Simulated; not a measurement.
## Geometry relaxation, with input and output: Si2H4F2 (charge +1)

- system: Si2H4F2, charge +1, multiplicity 2
- method: HF/STO-3G, UHF

The geometry was optimised with HF/STO-3G. Figures and captions count atoms from 1; the log counts them from 0 in places.

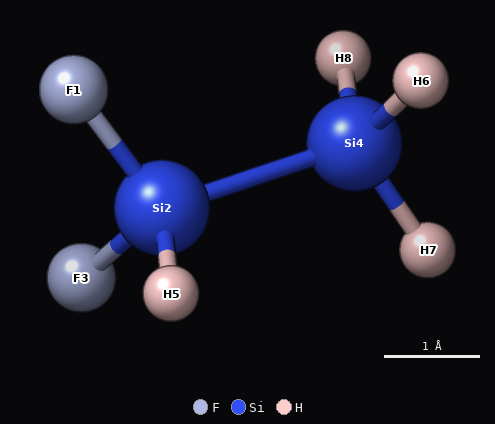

Figure 1. The starting structure (ball-and-stick view, seen at a tilt; atoms are numbered from 1 in the order of the input). Bond lengths as drawn: F–Si 1.62 Å, H–Si 1.42 to 1.43 Å and Si–Si 2.26 Å.

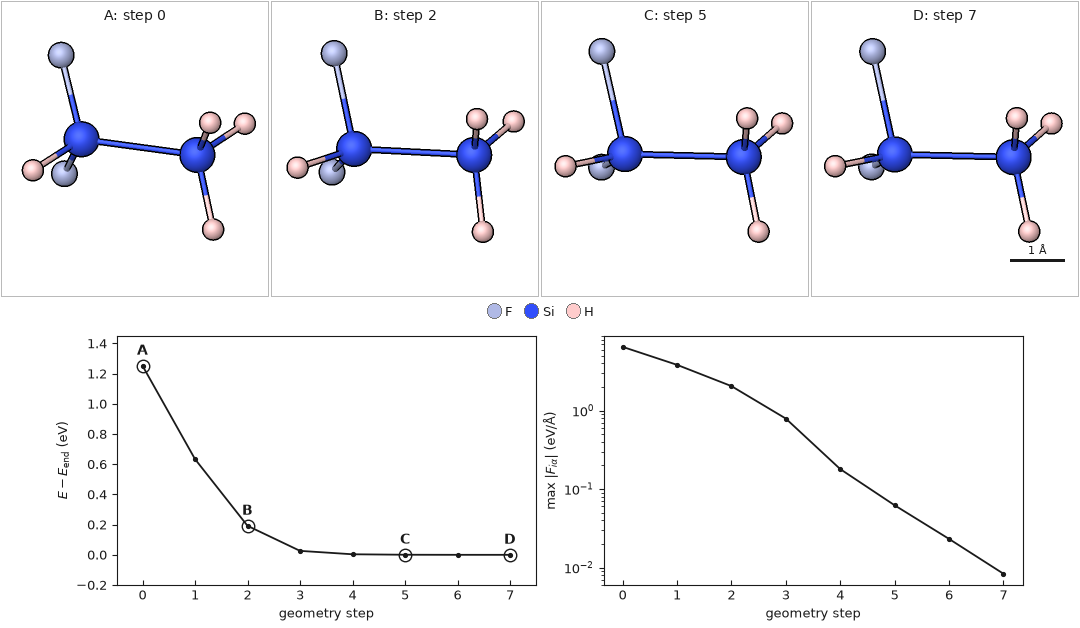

Figure 2. Frames of the relaxation (ball-and-stick view, seen at a tilt) above the curves, on which the letters mark them (the first geometry is step 0 here and step 1 in the log).

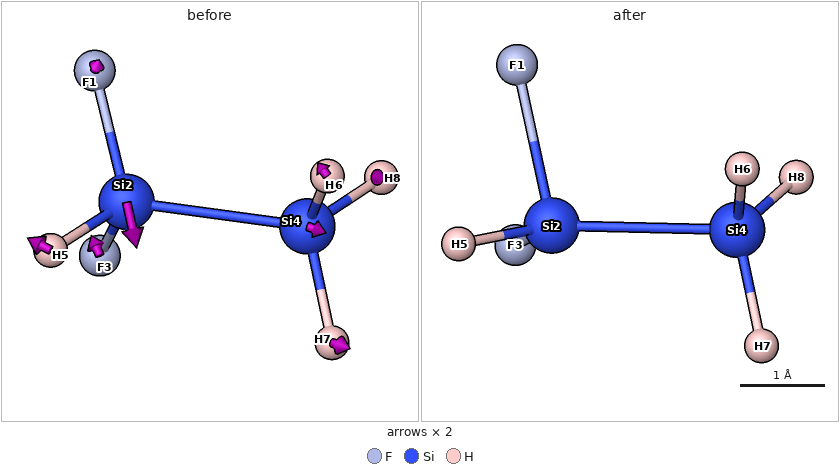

Figure 3. Before (left) and after (right) the relaxation, at one scale (ball-and-stick view, seen at a tilt). The pink arrows give the displacements, magnified 2 times. Si2 moves most after the best rigid fit: 0.29 Å. By element the largest moves are Si 0.29 Å, H 0.17 Å, F 0.14 Å. Among the contacts that change: F1–Si2 1.619 → 1.964 Å, Si2–Si4 2.257 → 2.295 Å, Si2–F3 1.619 → 1.590 Å. Among the angles that change: F1–Si2–H5 107.8° → 91.2°, Si4–Si2–H5 112.3° → 125.7°, F1–Si2–F3 104.6° → 91.8°. Over 7 geometry steps the energy falls by 1.253 eV. The largest force component goes from 6.5 to 0.0083 eV/Å. (Atoms are counted from 1 in the order of the input.)

These pictures come from the run below.

The input
```yaml
crystal:
  periodic: [false, false, false]
  atoms:
    - {symbol: F, position_ang: [0.987757, -1.064178, 1.736147]}
    - {symbol: Si, position_ang: [1.017517, -0.314228, 0.301429]}
    - {symbol: F, position_ang: [1.634530, -1.410221, -0.718286]}
    - {symbol: Si, position_ang: [-1.036093, 0.371593, -0.336414]}
    - {symbol: H, position_ang: [1.944955, 0.766997, 0.393381]}
    - {symbol: H, position_ang: [-1.547939, 1.312635, 0.600002]}
    - {symbol: H, position_ang: [-0.965375, 1.001361, -1.610310]}
    - {symbol: H, position_ang: [-1.943250, -0.720959, -0.421650]}
basis:
  gaussian: {orbitals: STO-3G}
total_charge: 1
magnetization: {spin_polarized: true, initial_magnetization: 1}
hamiltonian: {xc: hf}
relax: {}
```

Run as:
```bash
dft run run.yaml --threads 1 --pin off --max-ram 3480MiB --events-out events.jsonl --progress --plain --runs-dir runs
```

What the program printed
```
The last accepted step is kept in runs//last_step.txt (removed where the run ends without a failure and the disk answers)
Functional definition: HF
  name "HF"
  exchange = exact_x
  correlation = 0
432 factors; integrals over basis functions are off by at most 8.3e-6 eV
mean field evaluation 1: about -20929.2871 eV, gradient 2.4e1 eV
mean field evaluation 2: about -20929.3331 eV, gradient 2.4e1 eV
mean field evaluation 4: about -20935.1493 eV, gradient 1.7e0 eV
mean field evaluation 8: about -20935.2828 eV, gradient 2.5e-1 eV
mean field evaluation 16: about -20935.2888 eV, gradient 5.8e-3 eV
mean field evaluation 32: about -20935.6551 eV, gradient 7.3e-5 eV
mean field evaluation 64: about -20935.2166 eV, gradient 1.6e0 eV
mean field evaluation 96: about -20934.3493 eV, gradient 1.9e0 eV
mean field evaluation 128: about -20934.6154 eV, gradient 2.7e0 eV
mean field evaluation 160: about -20935.2888 eV, gradient 1.6e-5 eV
mean field -20935.65505142 eV, -769.3711324432 hartree, gradient 1.6e-5 eV, S^2 0.758013; 3 other end points of the search recorded, 0 dependent functions left out
the calculation of the forces begins
reference -20935.65505142 eV, -769.3711324432 hartree; 25, 24 occupied and 7, 8 virtual orbitals, 432 factors
relax step   1: F+E_penalty+E_count = -20935.65505142 eV  Δ(F+E_penalty+E_count) = +0.000e0 eV  max|allowed force component| = 6.492e0 eV/Å  Δτ_max = 0.0000 Å  (302 SCF iters, accepted)
these checks for a lower state are left out or cut short: starts, cluster_reference, orbital_swaps, neighbouring_geometries, increment
432 factors; integrals over basis functions are off by at most 2.8e-5 eV
mean field -20936.27344662 eV, -769.3938580474 hartree, gradient 1.3e-5 eV, S^2 0.754087; 0 other end points of the search recorded, 0 dependent functions left out
the calculation of the forces begins
reference -20936.27344662 eV, -769.3938580474 hartree; 25, 24 occupied and 7, 8 virtual orbitals, 432 factors
relax step   2: F+E_penalty+E_count = -20936.27344662 eV  Δ(F+E_penalty+E_count) = -6.184e-1 eV  max|allowed force component| = 3.831e0 eV/Å  Δτ_max = 0.1931 Å  (55 SCF iters, accepted)
these checks for a lower state are left out or cut short: starts, cluster_reference, orbital_swaps, neighbouring_geometries, increment
432 factors; integrals over basis functions are off by at most 1.7e-5 eV
mean field evaluation 192: about -20936.7154 eV, gradient 2.3e-5 eV
mean field -20936.71536645 eV, -769.4100983016 hartree, gradient 8.3e-6 eV, S^2 0.751782; 0 other end points of the search recorded, 0 dependent functions left out
the calculation of the forces begins
reference -20936.71536645 eV, -769.4100983016 hartree; 25, 24 occupied and 7, 8 virtual orbitals, 432 factors
relax step   3: F+E_penalty+E_count = -20936.71536645 eV  Δ(F+E_penalty+E_count) = -4.419e-1 eV  max|allowed force component| = 2.052e0 eV/Å  Δτ_max = 0.1457 Å  (58 SCF iters, accepted)
these checks for a lower state are left out or cut short: starts, cluster_reference, orbital_swaps, neighbouring_geometries, increment
432 factors; integrals over basis functions are off by at most 1.8e-5 eV
mean field -20936.88130799 eV, -769.4161965406 hartree, gradient 6.1e-6 eV, S^2 0.751498; 0 other end points of the search recorded, 0 dependent functions left out
the calculation of the forces begins
reference -20936.88130799 eV, -769.4161965406 hartree; 25, 24 occupied and 7, 8 virtual orbitals, 432 factors
relax step   4: F+E_penalty+E_count = -20936.88130799 eV  Δ(F+E_penalty+E_count) = -1.659e-1 eV  max|allowed force component| = 7.915e-1 eV/Å  Δτ_max = 0.1272 Å  (54 SCF iters, accepted)
these checks for a lower state are left out or cut short: starts, cluster_reference, orbital_swaps, neighbouring_geometries, increment
432 factors; integrals over basis functions are off by at most 1.4e-5 eV
mean field -20936.90393419 eV, -769.4170280383 hartree, gradient 6.1e-6 eV, S^2 0.751505; 0 other end points of the search recorded, 0 dependent functions left out
the calculation of the forces begins
reference -20936.90393419 eV, -769.4170280383 hartree; 25, 24 occupied and 7, 8 virtual orbitals, 432 factors
relax step   5: F+E_penalty+E_count = -20936.90393419 eV  Δ(F+E_penalty+E_count) = -2.263e-2 eV  max|allowed force component| = 1.798e-1 eV/Å  Δτ_max = 0.0551 Å  (54 SCF iters, accepted)
these checks for a lower state are left out or cut short: starts, cluster_reference, orbital_swaps, neighbouring_geometries, increment
432 factors; integrals over basis functions are off by at most 1.3e-5 eV
mean field evaluation 224: about -20936.9070 eV, gradient 1.3e-4 eV
mean field -20936.90701094 eV, -769.4171411069 hartree, gradient 7.6e-6 eV, S^2 0.751499; 0 other end points of the search recorded, 0 dependent functions left out
the calculation of the forces begins
reference -20936.90701094 eV, -769.4171411069 hartree; 25, 24 occupied and 7, 8 virtual orbitals, 432 factors
relax step   6: F+E_penalty+E_count = -20936.90701094 eV  Δ(F+E_penalty+E_count) = -3.077e-3 eV  max|allowed force component| = 6.215e-2 eV/Å  Δτ_max = 0.0214 Å  (50 SCF iters, accepted)
these checks for a lower state are left out or cut short: starts, cluster_reference, orbital_swaps, neighbouring_geometries, increment
432 factors; integrals over basis functions are off by at most 1.3e-5 eV
mean field -20936.90751951 eV, -769.4171597963 hartree, gradient 8.8e-6 eV, S^2 0.751493; 0 other end points of the search recorded, 0 dependent functions left out
the calculation of the forces begins
reference -20936.90751951 eV, -769.4171597963 hartree; 25, 24 occupied and 7, 8 virtual orbitals, 432 factors
relax step   7: F+E_penalty+E_count = -20936.90751951 eV  Δ(F+E_penalty+E_count) = -5.086e-4 eV  max|allowed force component| = 2.316e-2 eV/Å  Δτ_max = 0.0118 Å  (47 SCF iters, accepted)
these checks for a lower state are left out or cut short: starts, cluster_reference, orbital_swaps, neighbouring_geometries, increment
432 factors; integrals over basis functions are off by at most 1.3e-5 eV
mean field -20936.90759644 eV, -769.4171626234 hartree, gradient 6.3e-6 eV, S^2 0.751493; 0 other end points of the search recorded, 0 dependent functions left out
the calculation of the forces begins
reference -20936.90759644 eV, -769.4171626234 hartree; 25, 24 occupied and 7, 8 virtual orbitals, 432 factors
relax step   8: F+E_penalty+E_count = -20936.90759644 eV  Δ(F+E_penalty+E_count) = -7.693e-5 eV  max|allowed force component| = 8.337e-3 eV/Å  Δτ_max = 0.0043 Å  (50 SCF iters, accepted)
432 factors; integrals over basis functions are off by at most 1.3e-5 eV
mean field evaluation 256: about -20936.9076 eV, gradient 1.0e-4 eV
mean field evaluation 288: about -20936.8490 eV, gradient 2.3e-1 eV
mean field evaluation 320: about -20935.7398 eV, gradient 2.1e-1 eV
mean field evaluation 352: about -20924.6193 eV, gradient 2.1e1 eV
mean field evaluation 384: about -20932.2497 eV, gradient 8.0e0 eV
mean field evaluation 416: about -20936.9063 eV, gradient 2.0e-2 eV
mean field -20936.90759644 eV, -769.4171626234 hartree, gradient 1.2e-7 eV, S^2 0.751493; 5 other end points of the search recorded, 0 dependent functions left out
the calculation of the forces begins
reference -20936.90759644 eV, -769.4171626234 hartree; 25, 24 occupied and 7, 8 virtual orbitals, 432 factors
Total energy: -20936.90759644 eV, -769.4171626234 hartree
Atom 0 at     0.935969    -1.028937     1.814860 Å, force    -0.003080     0.001775     0.005751 eV/Å
Atom 1 at     1.029750    -0.188258     0.042167 Å, force     0.002389    -0.005481    -0.000827 eV/Å
Atom 2 at     1.656635    -1.499354    -0.602028 Å, force    -0.000895     0.004737    -0.003831 eV/Å
Atom 3 at    -1.140318     0.416677    -0.395096 Å, force    -0.001483    -0.005277     0.004925 eV/Å
Atom 4 at     2.068437     0.692019     0.481926 Å, force     0.004144     0.000768     0.000688 eV/Å
Atom 5 at    -1.509680     1.267977     0.682552 Å, force     0.001142    -0.000695     0.001615 eV/Å
Atom 6 at    -1.071569     1.082187    -1.650039 Å, force    -0.000891     0.003934    -0.008337 eV/Å
Atom 7 at    -1.877121    -0.799311    -0.430044 Å, force    -0.001326     0.000239     0.000017 eV/Å
Dipole moment:    -0.015745     0.282866     0.277405 e Å
```

Trajectory as extended XYZ (Å, eV, eV/Å), 8 frames, from step=1 to step=8
```
8
Properties=species:S:1:pos:R:3:forces:R:3 step=1 energy=-20935.65505
F     0.9878   -1.0642    1.7361   -0.0206  -2.3027   4.4939
Si    1.0175   -0.3142    0.3014    0.9674   2.4287  -6.4920
F     1.6345   -1.4102   -0.7183   -0.1688  -0.0429   0.8651
Si   -1.0361    0.3716   -0.3364   -2.4204   0.5141  -0.0535
H     1.9450    0.7670    0.3934    0.1900  -0.1111   0.8014
H    -1.5479    1.3126    0.6000    0.3807  -0.0464   0.2872
H    -0.9654    1.0014   -1.6103    0.7348  -0.1114  -0.0584
H    -1.9432   -0.7210   -0.4217    0.3368  -0.3283   0.1564
8
Properties=species:S:1:pos:R:3:forces:R:3 step=2 energy=-20936.27345
F     0.8361   -0.9687    1.6643   -0.0984  -1.6272   3.1481
Si    1.0190   -0.2522    0.1430    0.6267   1.4807  -3.8312
F     1.6993   -1.4568   -0.7091   -0.4994   0.5476   0.7742
Si   -1.1707    0.3868   -0.3189    0.9443   0.1219  -0.5970
H     2.0202    0.7509    0.4305   -0.3452  -0.4131   0.1550
H    -1.5312    1.3160    0.7098    0.0006  -0.2110  -0.2340
H    -0.8351    0.9821   -1.5967   -0.6985  -0.1797   0.5785
H    -1.9455   -0.8151   -0.3787    0.0700   0.2807   0.0063
8
Properties=species:S:1:pos:R:3:forces:R:3 step=3 energy=-20936.71537
F     0.9187   -1.0190    1.7732    0.1120  -0.7411   1.2856
Si    1.0180   -0.2438    0.1313   -0.2399   1.2063  -2.0522
F     1.6742   -1.4525   -0.6899   -0.0979   0.0069   0.4624
Si   -1.1602    0.4003   -0.3616    0.7323   0.0312  -0.2679
H     2.0298    0.7273    0.4581   -0.1635  -0.3417   0.2048
H    -1.5116    1.3079    0.6842   -0.0689  -0.1493  -0.1695
H    -0.9500    1.0264   -1.6441   -0.2863  -0.2165   0.5110
H    -1.9268   -0.8036   -0.4069    0.0123   0.2042   0.0258
8
Properties=species:S:1:pos:R:3:forces:R:3 step=4 energy=-20936.88131
F     1.0183   -1.0267    1.8521   -0.1145  -0.0051  -0.2349
Si    1.0067   -0.2081    0.0365    0.7915  -0.0718   0.3902
F     1.6852   -1.4922   -0.6228   -0.2522   0.1587   0.1077
Si   -1.1494    0.4134   -0.3951   -0.3213   0.2561  -0.3911
H     2.0491    0.6688    0.5113   -0.2832  -0.0698  -0.2107
H    -1.5308    1.2831    0.6656    0.1007  -0.0456   0.0135
H    -1.0611    1.0823   -1.6615    0.0110  -0.1797   0.3109
H    -1.9259   -0.7775   -0.4418    0.0679  -0.0428   0.0144
8
Properties=species:S:1:pos:R:3:forces:R:3 step=5 energy=-20936.90393
F     0.9692   -1.0329    1.8280   -0.0214  -0.0214  -0.0285
Si    1.0193   -0.1966    0.0513    0.1663   0.1389   0.0561
F     1.6579   -1.4881   -0.6181    0.0009  -0.0545   0.0224
Si   -1.1473    0.4103   -0.3919   -0.0031   0.1400  -0.1632
H     2.0584    0.6944    0.4874   -0.1279  -0.0912  -0.0525
H    -1.5127    1.2754    0.6779   -0.0027  -0.0294  -0.0302
H    -1.0460    1.0729   -1.6544   -0.0504  -0.0860   0.1798
H    -1.9065   -0.7924   -0.4359    0.0384   0.0035   0.0162
8
Properties=species:S:1:pos:R:3:forces:R:3 step=6 energy=-20936.90701
F     0.9502   -1.0351    1.8184   -0.0077  -0.0010   0.0041
Si    1.0257   -0.1931    0.0469    0.0258   0.0621  -0.0008
F     1.6581   -1.4970   -0.6063   -0.0011  -0.0046   0.0066
Si   -1.1436    0.4154   -0.3926    0.0238   0.0174  -0.0550
H     2.0611    0.6971    0.4803   -0.0266  -0.0448  -0.0067
H    -1.5135    1.2738    0.6797    0.0037  -0.0152  -0.0037
H    -1.0585    1.0787   -1.6503   -0.0240  -0.0266   0.0501
H    -1.8874   -0.7967   -0.4318    0.0061   0.0127   0.0054
8
Properties=species:S:1:pos:R:3:forces:R:3 step=7 energy=-20936.90752
F     0.9396   -1.0311    1.8151   -0.0050   0.0076   0.0055
Si    1.0294   -0.1877    0.0431   -0.0086  -0.0232  -0.0024
F     1.6556   -1.4992   -0.6014    0.0039   0.0126  -0.0043
Si   -1.1413    0.4158   -0.3949    0.0103   0.0023   0.0053
H     2.0674    0.6942    0.4814    0.0051  -0.0034   0.0007
H    -1.5093    1.2683    0.6823   -0.0041  -0.0011  -0.0003
H    -1.0684    1.0810   -1.6498   -0.0074   0.0060  -0.0079
H    -1.8808   -0.7985   -0.4315    0.0058  -0.0007   0.0034
8
Properties=species:S:1:pos:R:3:forces:R:3 step=8 energy=-20936.90760
F     0.9360   -1.0289    1.8149   -0.0031   0.0018   0.0058
Si    1.0297   -0.1883    0.0422    0.0024  -0.0055  -0.0008
F     1.6566   -1.4994   -0.6020   -0.0009   0.0047  -0.0038
Si   -1.1403    0.4167   -0.3951   -0.0015  -0.0053   0.0049
H     2.0684    0.6920    0.4819    0.0041   0.0008   0.0007
H    -1.5097    1.2680    0.6826    0.0011  -0.0007   0.0016
H    -1.0716    1.0822   -1.6500   -0.0009   0.0039  -0.0083
H    -1.8771   -0.7993   -0.4300   -0.0013   0.0002   0.0000
```

Key numbers

```json
{"quantity": "outcome", "value": "converged"}
{"quantity": "total energy", "value": "−769.417163 hartree"}
{"quantity": "basis functions", "value": "32"}
{"quantity": "largest force", "value": "0.009 eV/Å"}
{"quantity": "⟨S²⟩", "value": "0.751"}
{"quantity": "SCF solution under orbital rotations", "value": "stable"}
{"quantity": "hardware", "value": "1 thread of Arm Neoverse V1, 24 GiB of memory available, shared host"}
{"quantity": "wall time", "value": "8.1 s"}
{"quantity": "peak memory", "value": "0.094 GiB"}
```
